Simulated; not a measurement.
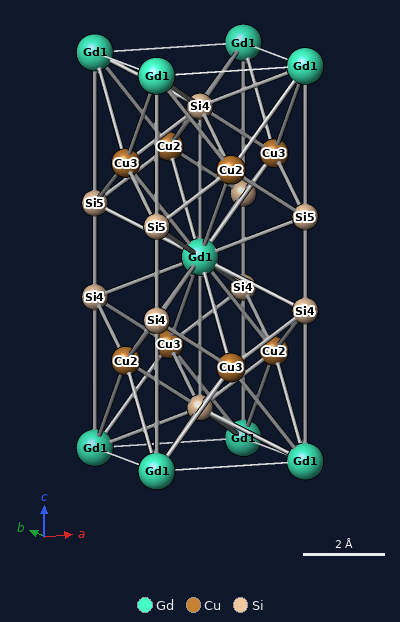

**Figure 1.** The input geometry (ball-and-stick view of the cell 2 times as large as that of the calculation, set on its symmetry axes, seen at an oblique angle; atoms are numbered from 1 in the order of the input).

## Run report: GdCu2Si2, single-point calculation

The run: single-point calculation of GdCu2Si2 (I4/mmm, 5 atoms in the cell). Method and program: DFT HSE06, scalar-relativistic, plane waves, PAW (unnamed code).

The run did not end well. Figures and captions count atoms from 1; the log counts them from 0 in places.

## Input
```yaml
crystal:
  lattice:
    - [-2.0032234843, 2.0032234843, 4.9832788796]
    - [2.0032234843, -2.0032234843, 4.9832788796]
    - [2.0032234843, 2.0032234843, -4.9832788796]
  atoms:
    - { symbol: Gd, position: [0.0, 0.0, 0.0], spin: 7.8 }
    - { symbol: Cu, position: [0.75, 0.25, 0.5] }
    - { symbol: Cu, position: [0.25, 0.75, 0.5] }
    - { symbol: Si, position: [0.3812454502, 0.3812454502, 0.0] }
    - { symbol: Si, position: [0.6187545498, 0.6187545498, 0.0] }
basis:
  ecutwfc: 420
  ecutrho_ratio: 4
kpoints:
  mp_grid: { grid: [8, 8, 8] }
hamiltonian:
  xc: hse06
scf:
  occupations: { method: gaussian, width: 0.05 }
  n_extra_bands: 19
output:
  forces: true
  stress: true
  eigenvalues: true
  populations: true
  hubbard: { sites: [{ species: Gd, l: f }] }
  dos: { projected: true, de: 0.02 }
  bader: false
  write_density: true
  write_potential: true
  elf: true
  volumetric_format: npy
magnetization:
  spin_polarized: true
checkpoint:
  read: start.run
  write: ck
  compress: false
  write_wavefunctions: false
  write_every: 100000
```

Machine: 4 threads of Arm Neoverse V2, 24 GiB of memory available, shared host.

Command:
```bash
dft run input.yaml --threads 4 --pin off --max-ram 8192MiB --backend cpu --events-out ev --progress --plain --runs-dir out
```

## Output
```
Warning: output.stress: scf.convergence.dr2_threshold = 1e-7 eV (the SCF's general default) is looser than the 5e-10 eV advised for a printed stress (1e-10 eV for each atom of the cell: 5). What an SCF threshold leaves in a stress goes as its square root, and in the free energy as the threshold itself, and one threshold admits the most on a small cell: of the crystals measured, under no hybrid functional and no lock of the moments, on runs that ended without the residual-converged pass, on stresses that held no estimate of that error, the worst erred by over 100 MPa in a component at 1e-7 eV an atom and by under 5 at 1e-10. Set scf.convergence.dr2_threshold to 5e-10 eV or tighter. The threshold is an SCF's pass mark: one that does not reach it within its budget of iterations ends unconverged, or closes short of it on a stop that the run arms, and scf.convergence.dr2_threshold's page says what that costs each kind of run
Warning: output.stress: scf.exx.energy_threshold = 1e-6 eV is looser than the 5e-8 eV advised for a stress under a hybrid functional (1e-8 eV for each atom of the cell: 5). Every SCF of the exchange loop can meet its threshold on dr2 while the loop round them stops early: no threshold on dr2 bounds what that leaves in the stress. Set scf.exx.energy_threshold to 5e-8 eV or tighter. The threshold is the loop's pass mark: a loop that does not reach it within its budget of cycles ends unconverged, and scf.exx.energy_threshold's page has the law
Warning: checkpoint.read: basis.fft_grid_basis: the saved state records [[1, 0, 1], [0, 1, 1], [0, 0, 1]]; without it this run's FFT boxes would lie on [[1, 0, 0], [0, 1, 0], [0, 0, 1]]; this run lays them on the saved basis, on which the saved density and orbitals are stored
Gd: projections on atomic orbitals take those of the free atom [Kr 4d10] 4f7 5s2 5p6 5d1 6s2, of charge +0.00 (hamiltonian.pseudopotentials.projection_atoms); the dataset's partial waves leave at most 2.5e-4 of an orbital's norm unspanned inside its sphere
scf.n_extra_bands = 19 over 32 filled bands (N_el = 64.0): the run solves 51 bands
Engine: dft, aarch64-unknown-linux-gnu
Pseudopotentials: kind: paw
Pseudopotential: Gd, paw, valence charge 18, recommended cutoff 420 eV (normal), Gd.paw
Pseudopotential: Cu, paw, valence charge 19, recommended cutoff 420 eV (normal), Cu.paw
Pseudopotential: Si, paw, valence charge 4, recommended cutoff 420 eV (normal), Si.paw
Functional definition: HSE06
  parameter a = 0.25
  parameter omega = 0.11/bohr
  exchange = pbe_x - a*pbe_x_sr(omega) + a*exact_x_sr(omega)
  correlation = pbe_c
Crystal: 5 atoms, lattice volume = 79.990 Å³
Basis set: ecut = 420 eV, 1573 PW (Γ), FFT grids on a1+a3, a2+a3, a3, exchange–correlation on 54×54×80 points (8 copies of the dense FFT grid, shifted against one another)
Bands: 51, of which v1, the nominal top of the filled ones, is band 32 counted from 1 (31 counted from 0)
Symmetry: 16 space group operations
Space group: I4/mmm (ITA 139), of the structure as read, at distance tolerance 4.3e-5 Å
Magnetic group: BNS 139.531 (UNI 1191), of the structure as read, at distance tolerance 4.3e-5 Å
k-points: 59 of 512
Non-local potential: Gd, projectors of the file, l = 0: 3, l = 1: 2, l = 2: 2, l = 3: 3
Non-local potential: Cu, projectors of the file, l = 0: 3, l = 1: 2, l = 2: 3, l = 3: 1
Non-local potential: Si, projectors of the file, l = 0: 2, l = 1: 2, l = 2: 2
PAW form: soft (Blöchl's): semilocal exchange-correlation on the pseudo side does not see the compensation charge
PAW frozen core: Gd, regenerated for the run's functional, and the local potential with it (the file was generated under x = pbe(κ = 0.804, μ = 0.2195149727645171), c = pbe(β = 0.06672455060314922))
PAW frozen core: Cu, regenerated for the run's functional, and the local potential with it (the file was generated under x = pbe(κ = 0.804, μ = 0.2195149727645171), c = pbe(β = 0.06672455060314922))
PAW frozen core: Si, regenerated for the run's functional, and the local potential with it (the file was generated under x = pbe(κ = 0.804, μ = 0.2195149727645171), c = pbe(β = 0.06672455060314922))
PAW one-centre angular grid: Gd, 590 points (default); XC on 96 Gauss nodes
PAW one-centre angular grid: Cu, 590 points (default); XC on 64 Gauss nodes
PAW one-centre angular grid: Si, 110 points (default); XC on 64 Gauss nodes
Initial density: read from a saved state, or passed on in memory by an earlier SCF of this step, an earlier step, the calling program or the single point that the run made first
Stability of the state it starts from, as read at its close in the collinear treatment: not read, because the functional holds exact exchange (a hybrid, or Hartree-Fock), whose exchange loop this test does not read (fock_operator); its run was given moments
Starting moments: Σ|m| = 7.8 μB on 1 of 5 sites; this step starts from the density that it was given
Initial wavefunctions: pseudopotential atomic-orbital guess
Functional: x = pbe(κ = 0.804, μ = 0.2195149727645171) + 0.25 (exact − pbe) at short range (hse, ω = 0.20786987370883472 Å⁻¹), c = pbe(β = 0.06672455060314922); HSE06 as pw.x's `hse` composes it (authors' and Libxc's form: `xc: wpbeh`)
Exchange kernel: α = 0.2500, screened, ω = 0.2079 Å⁻¹, Wigner–Seitz truncation, v(0) = 1046.9318 eV·Å³, q-mesh 8×8×8, nearest image of the exchange supercell L = 32.05 Å, pair-density grid 25×25×36, without the augmentation charges, whose exchange is taken in its separable form by FFT convolution over the k-point mesh (the finest that the files' search goes to), smooth part of the exact exchange by density-matrix convolution
Frozen-core exchange: fock
iter 1 solved again at ethr=4.08e-4 eV; its pass at ethr=1.00e-1 eV (dr2=2.61e-1 eV) is discarded
SCF iter   1: F=—  HF=-23858.664552 eV  |F-HF|=—  |Δ(HF+E_count)|=         —  Δρ=9.72e-3 (↑9.72e-3 ↓9.30e-3)  dr2=2.39e-1  dr2_m=4.68e-4  M=7.137 μB ∫|m|=7.268 μB  β_m=0.30  ethr=4.08e-4  ⟨swp⟩=4.2  Hψ=27170  notcnv=0
preconditioner: auto → Kerker (q_TF=auto, 2.629 Å⁻¹)  [metal: Δε(μ)=0.022 eV  Ē_g=14.300 eV  σ=0.050 eV  W_gap=0.25  n_scr=32 (ndim 8)  ℏωp=28.2 eV  f_vac=0.000  D(μ)=1.46/eV (n_scr^D=10)]
spin=Collinear: Kerker preconditioning applied to the charge; magnetization (m = ρ↑ − ρ↓) channel mixes plain (no charge-response kernel on spin).
iter 2 solved again at ethr=7.00e-6 eV; its pass at ethr=3.19e-4 eV (dr2=4.48e-3 eV) is discarded
SCF iter   2: F=—  HF=-23858.857000 eV  |F-HF|=—  |Δ(HF+E_count)|=   1.92e-1  Δρ=1.99e-3 (↑1.94e-3 ↓1.99e-3)  dr2=3.58e-2  dr2_m=5.60e-5  M=7.151 μB ∫|m|=7.269 μB  β_m=0.30  ethr=7.00e-6  ⟨swp⟩=3.4  Hψ=23743  notcnv=0  defer=11
SCF iter   3: F=—  HF=-23858.868337 eV  |F-HF|=—  |Δ(HF+E_count)|=   1.13e-2  Δρ=1.69e-3 (↑1.66e-3 ↓1.69e-3)  dr2=2.13e-2  dr2_m=1.71e-6  M=7.156 μB ∫|m|=7.270 μB  β_m=0.55  ethr=7.00e-6  ⟨swp⟩=3.1  Hψ=12098  notcnv=0  defer=2
SCF iter   4: F=—  HF=-23858.884948 eV  |F-HF|=—  |Δ(HF+E_count)|=   1.66e-2  Δρ=1.90e-3 (↑1.90e-3 ↓1.87e-3)  dr2=1.03e-2  dr2_m=6.15e-6  M=7.167 μB ∫|m|=7.273 μB  β_m=0.72  ethr=6.13e-6  ⟨swp⟩=3.8  Hψ=15256  notcnv=0
SCF iter   5: F=—  HF=-23858.883466 eV  |F-HF|=—  |Δ(HF+E_count)|=   1.48e-3  Δρ=7.06e-4 (↑7.06e-4 ↓6.64e-4)  dr2=1.58e-3  dr2_m=1.01e-5  M=7.173 μB ∫|m|=7.275 μB  β_m=0.68  ethr=6.13e-6  ⟨swp⟩=3.1  Hψ=11739  notcnv=0  defer=1
SCF iter   6: F=-23858.882973 eV  HF=-23858.883018 eV  |F-HF|=4.51e-5  |Δ(HF+E_count)|=   4.48e-4  Δρ=1.15e-4 (↑1.04e-4 ↓1.15e-4)  dr2=7.39e-5  dr2_m=6.18e-7  M=7.174 μB ∫|m|=7.276 μB  ethr=2.39e-6  ⟨swp⟩=2.9  Hψ=10514  notcnv=0  defer=2
SCF 1 stopped early in 6 iterations: F = -23858.882973 eV  dr2 = 7.39e-5
  Residual-converged pass: ⟨swp⟩=4.8  Hψ=17626  notcnv=0  max |occ|·‖R‖ = 6.7e-6 eV (tolerance 6.7e-6 eV)  dr2=7.03e-5  dr2_m=4.45e-7  dr2_onsite=3.58e-5  max |Δocc| = 7.9e-7
  greatest PAW one-centre occupation: 1.001 electrons in one spin orbital (limit 2), on the Gd atom at site 0 (counted from 0), in its partial waves of l = 0
hybrid outer 1: dexx = +2.669e-1 eV, tail = 1.40e-3 eV
Initial density: handed on by an earlier stage of this run
Initial wavefunctions: those handed on with the density
Exchange kernel: α = 0.2500, screened, ω = 0.2079 Å⁻¹, Wigner–Seitz truncation, v(0) = 1046.9318 eV·Å³, q-mesh 8×8×8, nearest image of the exchange supercell L = 32.05 Å, pair-density grid 25×25×36, without the augmentation charges, whose exchange is taken in its separable form by FFT convolution over the k-point mesh (the finest that the files' search goes to), smooth part of the exact exchange by density-matrix convolution
Frozen-core exchange: fock
SCF iter   1: F=—  HF=-23858.875893 eV  |F-HF|=—  |Δ(HF+E_count)|=         —  Δρ=2.79e-4 (↑2.29e-4 ↓2.79e-4)  dr2=1.26e-4  dr2_m=1.47e-6  M=7.174 μB ∫|m|=7.274 μB  β_m=0.30  ethr=1.09e-5  ⟨swp⟩=3.7  Hψ=12518  notcnv=0
preconditioner: auto → none  [insulator: Δε(μ)=0.050 eV  Ē_g=14.454 eV  σ=0.050 eV  W_gap=0.51  n_scr=32 (ndim 8)  ℏωp=28.2 eV  f_vac=0.000  D(μ)=1.11/eV (n_scr^D=2)]
SCF iter   2: F=—  HF=-23858.875925 eV  |F-HF|=—  |Δ(HF+E_count)|=   3.23e-5  Δρ=7.44e-5 (↑7.44e-5 ↓6.61e-5)  dr2=1.01e-5  dr2_m=1.48e-6  M=7.174 μB ∫|m|=7.273 μB  β_m=0.29  ethr=1.88e-7  ⟨swp⟩=4.0  Hψ=13659  notcnv=0
SCF iter   3: F=—  HF=-23858.875927 eV  |F-HF|=—  |Δ(HF+E_count)|=   1.83e-6  Δρ=5.14e-5 (↑4.84e-5 ↓5.14e-5)  dr2=2.49e-6  dr2_m=8.99e-7  M=7.174 μB ∫|m|=7.273 μB  β_m=0.47  ethr=1.46e-8  ⟨swp⟩=3.3  Hψ=10200  notcnv=0  defer=66
SCF iter   4: F=—  HF=-23858.875928 eV  |F-HF|=—  |Δ(HF+E_count)|=   9.23e-7  Δρ=4.68e-5 (↑3.10e-5 ↓4.68e-5)  dr2=3.01e-6  dr2_m=1.10e-7  M=7.174 μB ∫|m|=7.273 μB  β_m=0.52  ethr=3.87e-9  ⟨swp⟩=3.9  Hψ=14130  notcnv=0  defer=18
SCF iter   5: F=—  HF=-23858.875927 eV  |F-HF|=—  |Δ(HF+E_count)|=   5.26e-7  Δρ=1.50e-5 (↑1.50e-5 ↓7.27e-6)  dr2=3.03e-7  dr2_m=2.57e-8  M=7.174 μB ∫|m|=7.273 μB  β_m=0.53  ethr=3.87e-9  ⟨swp⟩=3.1  Hψ=11368  notcnv=0  defer=11
SCF iter   6: F=—  HF=-23858.875927 eV  |F-HF|=—  |Δ(HF+E_count)|=   7.42e-8  Δρ=5.92e-6 (↑2.13e-6 ↓5.92e-6)  dr2=1.95e-8  dr2_m=7.47e-9  M=7.174 μB ∫|m|=7.272 μB  β_m=0.53  ethr=4.69e-10  ⟨swp⟩=3.7  Hψ=13550  notcnv=0  defer=30
SCF iter   7: F=—  HF=-23858.875927 eV  |F-HF|=—  |Δ(HF+E_count)|=   5.01e-9  Δρ=2.69e-6 (↑9.85e-7 ↓2.69e-6)  dr2=3.77e-9  dr2_m=1.55e-9  M=7.174 μB ∫|m|=7.272 μB  β_m=0.70  ethr=2.90e-11  ⟨swp⟩=4.8  Hψ=13946  notcnv=0  defer=65
SCF iter   8: F=—  HF=-23858.875927 eV  |F-HF|=—  |Δ(HF+E_count)|=   1.39e-9  Δρ=9.95e-7 (↑6.04e-7 ↓9.95e-7)  dr2=2.03e-9  dr2_m=1.28e-10  M=7.174 μB ∫|m|=7.272 μB  β_m=0.59  ethr=5.73e-12  ⟨swp⟩=4.2  Hψ=12284  notcnv=0  defer=53
SCF iter   9: F=—  HF=-23858.875927 eV  |F-HF|=—  |Δ(HF+E_count)|=  3.75e-10  Δρ=3.03e-7 (↑3.03e-7 ↓1.05e-7)  dr2=8.64e-11  dr2_m=2.34e-11  M=7.174 μB ∫|m|=7.272 μB  β_m=0.73  ethr=3.13e-12  ⟨swp⟩=3.3  Hψ=10215  notcnv=0  defer=79
SCF iter  10: F=-23858.875927 eV  HF=-23858.875927 eV  |F-HF|=2.18e-11  |Δ(HF+E_count)|=  1.09e-11  Δρ=1.00e-7 (↑1.00e-7 ↓5.23e-8)  dr2=1.29e-11  dr2_m=1.48e-12  M=7.174 μB ∫|m|=7.272 μB  ethr=2.20e-12 (applied; sched 1.00e-12)  ⟨swp⟩=2.7  Hψ=10236  notcnv=0
SCF 2 converged in 10 iterations: F = -23858.875927 eV  dr2 = 1.29e-11
  Residual-converged pass: ⟨swp⟩=3.3  Hψ=12498  notcnv=0  max |occ|·‖R‖ = 2.7e-7 eV (tolerance 2.7e-7 eV)  dr2=1.59e-11  dr2_m=1.59e-12  dr2_onsite=2.24e-11  max |Δocc| = 1.6e-12
hybrid outer 2: dexx = +2.119e-5 eV, tail = 1.17e-6 eV, Δε = 1.55e-2 eV (about 5.48e-4 eV left of the loop's levels), ΔF = 2.54e-3 eV/Å (tail 1.29e-3)
Exchange kernel: α = 0.2500, screened, ω = 0.2079 Å⁻¹, Wigner–Seitz truncation, v(0) = 1046.9318 eV·Å³, q-mesh 8×8×8, nearest image of the exchange supercell L = 32.05 Å, pair-density grid 25×25×36, without the augmentation charges, whose exchange is taken in its separable form by FFT convolution over the k-point mesh (the finest that the files' search goes to), smooth part of the exact exchange by density-matrix convolution
Frozen-core exchange: fock
SCF iter   1: F=—  HF=-23858.875926 eV  |F-HF|=—  |Δ(HF+E_count)|=         —  Δρ=1.06e-5 (↑1.06e-5 ↓1.03e-5)  dr2=2.51e-7  dr2_m=9.43e-10  M=7.174 μB ∫|m|=7.272 μB  β_m=0.30  ethr=9.14e-9  ⟨swp⟩=4.9  Hψ=12430  notcnv=0
preconditioner: auto → none  [insulator: Δε(μ)=0.049 eV  Ē_g=14.457 eV  σ=0.050 eV  W_gap=0.51  n_scr=32 (ndim 8)  ℏωp=28.2 eV  f_vac=0.000  D(μ)=1.11/eV (n_scr^D=2)]
SCF iter   2: F=—  HF=-23858.875926 eV  |F-HF|=—  |Δ(HF+E_count)|=   3.80e-8  Δρ=3.07e-6 (↑3.07e-6 ↓2.89e-6)  dr2=2.90e-8  dr2_m=6.62e-10  M=7.174 μB ∫|m|=7.272 μB  β_m=0.27  ethr=3.84e-10  ⟨swp⟩=3.2  Hψ=11377  notcnv=0  defer=14
SCF iter   3: F=—  HF=-23858.875926 eV  |F-HF|=—  |Δ(HF+E_count)|=   4.47e-9  Δρ=1.69e-6 (↑1.69e-6 ↓1.19e-6)  dr2=2.80e-9  dr2_m=5.86e-10  M=7.174 μB ∫|m|=7.272 μB  β_m=0.46  ethr=4.08e-11  ⟨swp⟩=3.4  Hψ=10961  notcnv=0  defer=34
SCF iter   4: F=—  HF=-23858.875926 eV  |F-HF|=—  |Δ(HF+E_count)|=   1.04e-9  Δρ=1.89e-6 (↑1.89e-6 ↓1.69e-6)  dr2=8.05e-9  dr2_m=5.74e-11  M=7.174 μB ∫|m|=7.272 μB  β_m=0.49  ethr=4.27e-12  ⟨swp⟩=4.2  Hψ=15210  notcnv=0  defer=5
SCF iter   5: F=-23858.875926 eV  HF=-23858.875926 eV  |F-HF|=2.04e-10  |Δ(HF+E_count)|=   1.86e-9  Δρ=3.76e-7 (↑3.76e-7 ↓3.19e-7)  dr2=2.24e-10  dr2_m=1.26e-11  M=7.174 μB ∫|m|=7.272 μB  ethr=4.27e-12  ⟨swp⟩=3.1  Hψ=10958  notcnv=0  defer=8
SCF 3 converged in 5 iterations: F = -23858.875926 eV  dr2 = 2.24e-10
  Residual-converged pass: ⟨swp⟩=3.0  Hψ=12649  notcnv=0  max |occ|·‖R‖ = 2.7e-7 eV (tolerance 2.7e-7 eV)  dr2=2.10e-10  dr2_m=1.37e-11  dr2_onsite=8.15e-11  max |Δocc| = 1.6e-12
```

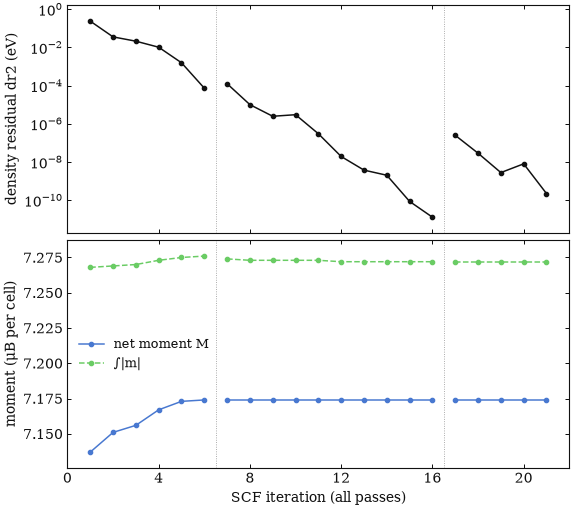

**Figure 2.** Convergence of the self-consistent field: density residual dr2 and magnetic moment against the SCF iteration. Each stretch between dotted lines is one SCF of the hybrid functional between two exact rebuilds of the exchange operator by the outer loop. Early passes are stopped at a loose threshold. The passes take 6, 10 and 5 iterations. The net moment stays at 7.2 μB per cell.

```
hybrid outer 3: dexx = +1.070e-8 eV, tail = 8.14e-10 eV, Δε = 6.93e-4 eV (about 4.08e-5 eV left of the loop's levels), ΔF = 2.25e-4 eV/Å (tail 4.92e-5)
```

## Outcome

| quantity | value |
| --- | --- |
| outcome | stopped at the time limit |
| space group (tolerance 0.01 Å) | I4/mmm (139) |
| wall time | 6.9 min (CPU time 21 min) |
| peak memory | 6.2 GiB |

## What went wrong

The run was cut off by its time limit, so the output is incomplete. The program warns: the exchange loop's threshold is looser than advised for the stress; the SCF threshold is looser than advised for the printed stress.
